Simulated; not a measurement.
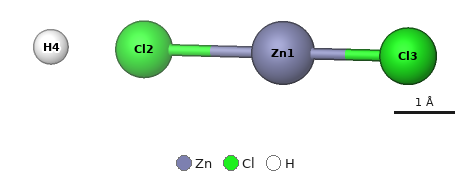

Fig. 1: The input geometry (ball-and-stick view, seen at a tilt; atoms are numbered from 1 in the order of the input). Sticks mark near contacts. Bond lengths as drawn: Cl–Zn 2.24 to 2.49 Å.

# Geometry relaxation of ZnHCl2

System: ZnHCl2, multiplicity 2.
Method: UHF/def2-SVP.

The input holds or restrains some coordinates. It belongs to a series of runs on one base structure; here: pulled along the bonds that form and break, towards end B. Figures and captions count atoms from 1; the log counts them from 0 in places.

Input file
```yaml
crystal:
  periodic: [false, false, false]
  atoms:
    - { symbol: Zn, position_ang: [0.0, 0.0, 0.0] }
    - { symbol: Cl, position_ang: [0.0, 0.0, 2.49] }
    - { symbol: Cl, position_ang: [0.0, 0.0, -2.24] }
    - { symbol: H, position_ang: [0.0, 0.0, 4.16] }
magnetization:
  spin_polarized: true
  initial_magnetization: 1
basis:
  gaussian: { orbitals: def2-SVP }
hamiltonian:
  xc: hf
relax:
  f_tol: 0.15
  max_steps: 25
  restrain:
    - { distance: [1, 3], at: 1.37, k: 30.0 }
    - { distance: [0, 1], at: 3.44, k: 30.0 }
```

Hardware: 1 thread of Arm Neoverse V1, 24 GiB of memory available, shared host.

Launch command:
```bash
dft run input.yaml --threads 1 --pin off --max-ram 2048MiB --backend cpu --events-out ev --progress --plain --runs-dir out
```

Log
```
The last accepted step is kept in [file] (removed where the run ends without a failure and the disk answers)
Engine: dft, aarch64-unknown-linux-gnu
Functional definition: HF
  exchange = exact_x
  correlation = 0
708 factors; integrals over basis functions are off by at most 3.4e-4 eV
mean field evaluation 1: about -73382.9714 eV, gradient 1.2e1 eV
mean field evaluation 2: about -73382.9807 eV, gradient 1.2e1 eV
mean field evaluation 4: about -73384.4451 eV, gradient 2.6e0 eV
mean field evaluation 8: about -73384.7240 eV, gradient 2.0e-1 eV
mean field evaluation 16: about -73372.2322 eV, gradient 7.1e0 eV
mean field -73384.72464553 eV, -2696.8388887705 hartree, gradient 3.2e-5 eV, S^2 0.837883; 1 other end points of the search recorded, 0 dependent functions left out
the calculation of the forces begins
reference -73384.72464553 eV, -2696.8388887705 hartree; 33, 32 occupied and 39, 40 virtual orbitals, 708 factors
relax step   1: F+E_penalty+E_count = -73384.72464553 eV  Δ(F+E_penalty+E_count) = +0.000e0 eV  max|allowed force component| = 1.048e0 eV/Å  E_restraint = 14.88750000 eV  max|allowed force component, restraints' pulls added| = 3.683e1 eV/Å  Δτ_max = 0.0000 Å  (85 SCF iters, accepted)
  distance Cl 1 - H 3 = 1.6700 Å
  distance Zn 0 - Cl 1 = 2.4900 Å
these checks for a lower state are left out or cut short: starts, cluster_reference, orbital_swaps, neighbouring_geometries, increment
708 factors; integrals over basis functions are off by at most 8.0e-4 eV
mean field evaluation 32: about -73385.2054 eV, gradient 1.3e-4 eV
mean field -73385.20537534 eV, -2696.8565552650 hartree, gradient 1.8e-5 eV, S^2 0.765620; 0 other end points of the search recorded, 0 dependent functions left out
the calculation of the forces begins
reference -73385.20537534 eV, -2696.8565552650 hartree; 33, 32 occupied and 39, 40 virtual orbitals, 708 factors
relax step   2: F+E_penalty+E_count = -73385.20537534 eV  Δ(F+E_penalty+E_count) = -4.807e-1 eV  max|allowed force component| = 4.033e0 eV/Å  E_restraint = 5.31763951 eV  max|allowed force component, restraints' pulls added| = 2.451e1 eV/Å  Δτ_max = 0.1949 Å  (44 SCF iters, accepted)
  distance Cl 1 - H 3 = 1.4646 Å
  distance Zn 0 - Cl 1 = 2.8522 Å
these checks for a lower state are left out or cut short: starts, cluster_reference, orbital_swaps, neighbouring_geometries, increment
710 factors; integrals over basis functions are off by at most 6.8e-4 eV
mean field -73385.58723295 eV, -2696.8705882732 hartree, gradient 2.0e-5 eV, S^2 0.754024; 0 other end points of the search recorded, 0 dependent functions left out
the calculation of the forces begins
reference -73385.58723295 eV, -2696.8705882732 hartree; 33, 32 occupied and 39, 40 virtual orbitals, 710 factors
relax step   3: F+E_penalty+E_count = -73385.58723295 eV  Δ(F+E_penalty+E_count) = -3.819e-1 eV  max|allowed force component| = 3.232e0 eV/Å  E_restraint = 1.37894716 eV  max|allowed force component, restraints' pulls added| = 5.478e0 eV/Å  Δτ_max = 0.1949 Å  (36 SCF iters, accepted)
  distance Cl 1 - H 3 = 1.2403 Å
  distance Zn 0 - Cl 1 = 3.1660 Å
these checks for a lower state are left out or cut short: starts, cluster_reference, orbital_swaps, neighbouring_geometries, increment
710 factors; integrals over basis functions are off by at most 5.0e-4 eV
mean field -73385.89282792 eV, -2696.8818186815 hartree, gradient 1.6e-5 eV, S^2 0.754246; 0 other end points of the search recorded, 0 dependent functions left out
the calculation of the forces begins
reference -73385.89282792 eV, -2696.8818186815 hartree; 33, 32 occupied and 39, 40 virtual orbitals, 710 factors
relax step   4: F+E_penalty+E_count = -73385.89282792 eV  Δ(F+E_penalty+E_count) = -3.056e-1 eV  max|allowed force component| = 1.210e0 eV/Å  E_restraint = 0.11472294 eV  max|allowed force component, restraints' pulls added| = 1.044e0 eV/Å  Δτ_max = 0.2000 Å  (37 SCF iters, accepted)
  distance Cl 1 - H 3 = 1.3042 Å
  distance Zn 0 - Cl 1 = 3.3824 Å
these checks for a lower state are left out or cut short: starts, cluster_reference, orbital_swaps, neighbouring_geometries, increment
711 factors; integrals over basis functions are off by at most 4.2e-4 eV
mean field -73385.91292735 eV, -2696.8825573216 hartree, gradient 1.5e-5 eV, S^2 0.754638; 0 other end points of the search recorded, 0 dependent functions left out
the calculation of the forces begins
reference -73385.91292735 eV, -2696.8825573216 hartree; 33, 32 occupied and 39, 40 virtual orbitals, 711 factors
relax step   5: F+E_penalty+E_count = -73385.91292735 eV  Δ(F+E_penalty+E_count) = -2.010e-2 eV  max|allowed force component| = 1.533e0 eV/Å  E_restraint = 0.04189531 eV  max|allowed force component, restraints' pulls added| = 2.330e-1 eV/Å  Δτ_max = 0.2000 Å  (37 SCF iters, accepted)
  distance Cl 1 - H 3 = 1.3172 Å
  distance Zn 0 - Cl 1 = 3.4389 Å
these checks for a lower state are left out or cut short: starts, cluster_reference, orbital_swaps, neighbouring_geometries, increment
711 factors; integrals over basis functions are off by at most 4.2e-4 eV
mean field evaluation 64: about -73385.9025 eV, gradient 3.8e-3 eV
mean field -73385.91879484 eV, -2696.8827729482 hartree, gradient 1.4e-5 eV, S^2 0.754631; 0 other end points of the search recorded, 0 dependent functions left out
the calculation of the forces begins
reference -73385.91879484 eV, -2696.8827729482 hartree; 33, 32 occupied and 39, 40 virtual orbitals, 711 factors
relax step   6: F+E_penalty+E_count = -73385.91879484 eV  Δ(F+E_penalty+E_count) = -5.867e-3 eV  max|allowed force component| = 1.448e0 eV/Å  E_restraint = 0.04748979 eV  max|allowed force component, restraints' pulls added| = 3.973e-1 eV/Å  Δτ_max = 0.0193 Å  (31 SCF iters, accepted)
  distance Cl 1 - H 3 = 1.3137 Å
  distance Zn 0 - Cl 1 = 3.4394 Å
these checks for a lower state are left out or cut short: starts, cluster_reference, orbital_swaps, neighbouring_geometries, increment
711 factors; integrals over basis functions are off by at most 4.1e-4 eV
mean field -73385.92451395 eV, -2696.8829831216 hartree, gradient 2.2e-5 eV, S^2 0.754667; 0 other end points of the search recorded, 0 dependent functions left out
the calculation of the forces begins
reference -73385.92451395 eV, -2696.8829831216 hartree; 33, 32 occupied and 39, 40 virtual orbitals, 711 factors
relax step   7: F+E_penalty+E_count = -73385.92451395 eV  Δ(F+E_penalty+E_count) = -5.719e-3 eV  max|allowed force component| = 1.513e0 eV/Å  E_restraint = 0.04670683 eV  max|allowed force component, restraints' pulls added| = 4.471e-1 eV/Å  Δτ_max = 0.0846 Å  (29 SCF iters, accepted)
  distance Cl 1 - H 3 = 1.3155 Å
  distance Zn 0 - Cl 1 = 3.4519 Å
these checks for a lower state are left out or cut short: starts, cluster_reference, orbital_swaps, neighbouring_geometries, increment
711 factors; integrals over basis functions are off by at most 4.2e-4 eV
mean field -73385.93356065 eV, -2696.8833155815 hartree, gradient 1.7e-5 eV, S^2 0.754609; 0 other end points of the search recorded, 0 dependent functions left out
the calculation of the forces begins
reference -73385.93356065 eV, -2696.8833155815 hartree; 33, 32 occupied and 39, 40 virtual orbitals, 711 factors
relax step   8: F+E_penalty+E_count = -73385.93356065 eV  Δ(F+E_penalty+E_count) = -9.047e-3 eV  max|allowed force component| = 1.417e0 eV/Å  E_restraint = 0.05169053 eV  max|allowed force component, restraints' pulls added| = 5.569e-1 eV/Å  Δτ_max = 0.0932 Å  (29 SCF iters, accepted)
  distance Cl 1 - H 3 = 1.3118 Å
  distance Zn 0 - Cl 1 = 3.4478 Å
these checks for a lower state are left out or cut short: starts, cluster_reference, orbital_swaps, neighbouring_geometries, increment
709 factors; integrals over basis functions are off by at most 1.4e-3 eV
mean field -73385.92518904 eV, -2696.8830079306 hartree, gradient 1.0e-5 eV, S^2 0.754582; 0 other end points of the search recorded, 0 dependent functions left out
the calculation of the forces begins
reference -73385.92518904 eV, -2696.8830079306 hartree; 33, 32 occupied and 39, 40 virtual orbitals, 709 factors
relax step   9: F+E_penalty+E_count = -73385.92518904 eV  Δ(F+E_penalty+E_count) = +8.372e-3 eV  max|allowed force component| = 1.662e0 eV/Å  E_restraint = 0.03671829 eV  max|allowed force component, restraints' pulls added| = 1.216e-2 eV/Å  Δτ_max = 0.1069 Å  (30 SCF iters, accepted)
  distance Cl 1 - H 3 = 1.3210 Å
  distance Zn 0 - Cl 1 = 3.4468 Å
709 factors; integrals over basis functions are off by at most 1.4e-3 eV
mean field evaluation 96: about -73385.9252 eV, gradient 1.0e-5 eV
```

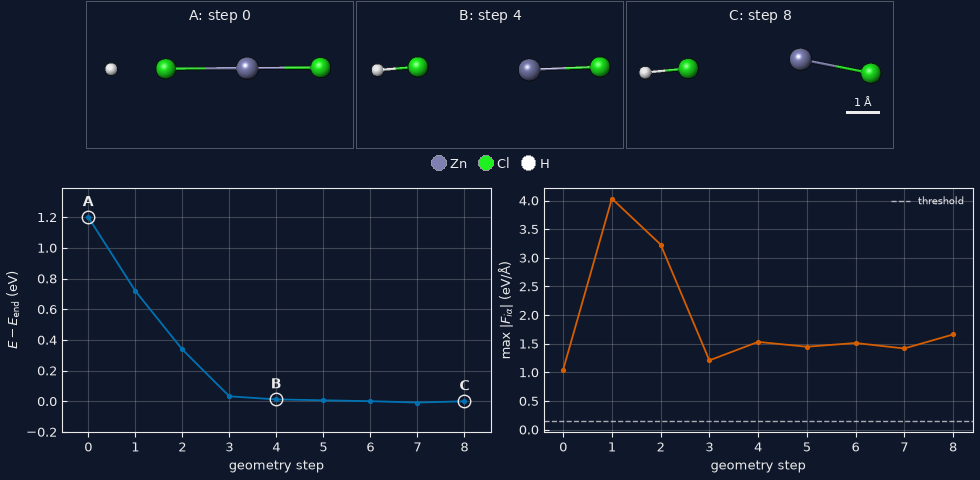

Fig. 2: Frames of the restrained relaxation (ball-and-stick view, seen at a tilt) above the curves, on which the letters mark them (the first geometry is step 0 here and step 1 in the log).

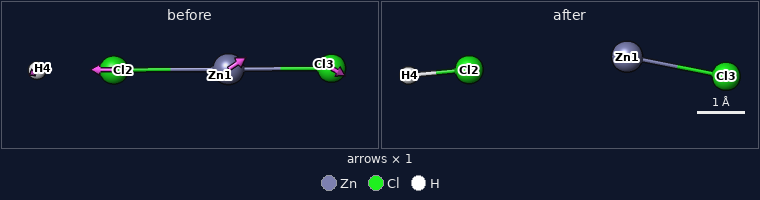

Fig. 3: Before (left) and after (right) the restrained relaxation, at one scale (ball-and-stick view, seen at a tilt). The pink arrows give the displacements, at true length. Over 8 geometry steps the energy falls by 1.201 eV. Largest force component: 1 eV/Å at the start, 1.7 eV/Å at the end. Cl2 moves most after the best rigid fit: 0.54 Å. Largest moves by element: Cl 0.54 Å, Zn 0.49 Å, H 0.21 Å. Among the contacts that change: Zn1–Cl2 2.490 → 3.447 Å, Cl2–H4 1.670 → 1.321 Å, Zn1–Cl3 2.240 → 2.195 Å. Bonds break: Zn1–Cl2 (2.49 → 3.45 Å). (Atoms are counted from 1 in the order of the input.)

```
mean field -73385.92518904 eV, -2696.8830079306 hartree, gradient 1.0e-5 eV, S^2 0.754582; 1 other end points of the search recorded, 0 dependent functions left out
the calculation of the forces begins
reference -73385.92518904 eV, -2696.8830079306 hartree; 33, 32 occupied and 39, 40 virtual orbitals, 709 factors
Total energy: -73385.92518904 eV, -2696.8830079306 hartree
Atom 0 at     0.138415     0.240106    -0.408586 Å, force     0.010064     0.017457    -0.194076 eV/Å
Atom 1 at     0.007672     0.013309     3.028258 Å, force    -0.066474    -0.115311     1.661922 eV/Å
Atom 2 at    -0.094686    -0.164250    -2.553618 Å, force    -0.003164    -0.005489    -0.002796 eV/Å
Atom 3 at    -0.051402    -0.089165     4.343945 Å, force     0.059574     0.103342    -1.465050 eV/Å
Dipole moment:     0.075913     0.131684     1.166356 e Å
```

Trajectory as extended XYZ (Å, eV, eV/Å), 9 frames, from step=1 to step=9
```
4
Properties=species:S:1:pos:R:3:forces:R:3 step=1 energy=-73384.72465
Zn    0.0000    0.0000    0.0000    0.0000   0.0000  -0.1799
Cl    0.0000    0.0000    2.4900    0.0000   0.0000  -0.6704
Cl    0.0000    0.0000   -2.2400    0.0000   0.0000   1.0482
H     0.0000    0.0000    4.1600    0.0000   0.0000  -0.1979
4
Properties=species:S:1:pos:R:3:forces:R:3 step=2 energy=-73385.20538
Zn    0.0000    0.0000   -0.1673    0.0000   0.0000   1.0392
Cl    0.0000    0.0000    2.6849    0.0000   0.0000   4.0333
Cl    0.0000    0.0000   -2.2570    0.0000   0.0000  -1.6344
H     0.0000    0.0000    4.1494    0.0000   0.0000  -3.4382
4
Properties=species:S:1:pos:R:3:forces:R:3 step=3 energy=-73385.58723
Zn    0.0000    0.0000   -0.2862    0.0000   0.0000   2.7437
Cl    0.0000    0.0000    2.8798    0.0000   0.0000  -0.9493
Cl    0.0000    0.0000   -2.3037    0.0000   0.0000  -3.2324
H     0.0000    0.0000    4.1201    0.0000   0.0000   1.4380
4
Properties=species:S:1:pos:R:3:forces:R:3 step=4 energy=-73385.89283
Zn    0.0235    0.0407   -0.3726    0.0086   0.0150   0.6816
Cl   -0.0784   -0.1361    3.0036    0.1136   0.1970   1.2098
Cl   -0.0009   -0.0016   -2.5008   -0.0080  -0.0140  -0.9512
H     0.0559    0.0970    4.2798   -0.1142  -0.1981  -0.9403
4
Properties=species:S:1:pos:R:3:forces:R:3 step=5 energy=-73385.91293
Zn    0.1233    0.2139   -0.3654    0.0199   0.0345  -0.2017
Cl   -0.1430   -0.2480    3.0320    0.2284   0.3962   1.5325
Cl   -0.0568   -0.0984   -2.5303   -0.0052  -0.0091  -0.0403
H     0.0764    0.1326    4.2737   -0.2430  -0.4216  -1.2905
4
Properties=species:S:1:pos:R:3:forces:R:3 step=6 energy=-73385.91880
Zn    0.1231    0.2135   -0.3693    0.0181   0.0314  -0.2019
Cl   -0.1333   -0.2312    3.0315    0.1969   0.3416   1.4481
Cl   -0.0583   -0.1012   -2.5337   -0.0047  -0.0081  -0.0375
H     0.0686    0.1189    4.2815   -0.2104  -0.3649  -1.2087
4
Properties=species:S:1:pos:R:3:forces:R:3 step=7 energy=-73385.92451
Zn    0.1309    0.2271   -0.3905    0.0036   0.0062  -0.2890
Cl   -0.0922   -0.1600    3.0324    0.1290   0.2237   1.5132
Cl   -0.0708   -0.1228   -2.5560    0.0059   0.0102   0.0724
H     0.0321    0.0557    4.3241   -0.1385  -0.2402  -1.2966
4
Properties=species:S:1:pos:R:3:forces:R:3 step=8 energy=-73385.93356
Zn    0.1238    0.2148   -0.3999    0.0056   0.0097  -0.2307
Cl   -0.0457   -0.0792    3.0311    0.0433   0.0750   1.4174
Cl   -0.0747   -0.1296   -2.5615    0.0011   0.0019   0.0225
H    -0.0035   -0.0060    4.3402   -0.0500  -0.0867  -1.2093
4
Properties=species:S:1:pos:R:3:forces:R:3 step=9 energy=-73385.92519
Zn    0.1384    0.2401   -0.4086    0.0101   0.0175  -0.1941
Cl    0.0077    0.0133    3.0283   -0.0665  -0.1153   1.6619
Cl   -0.0947   -0.1643   -2.5536   -0.0032  -0.0055  -0.0028
H    -0.0514   -0.0892    4.3439    0.0596   0.1033  -1.4650
```

Summary

- outcome: converged under the restraints of the input
- total energy: −73385.9252 eV
- mean-field energy: −73385.9252 eV
- ⟨S²⟩: 0.755
- largest force (length of the vector) at the end, held atoms and coordinates included: 1.667 eV/Å
- wall time: 17 s
- peak memory: 0.17 GiB
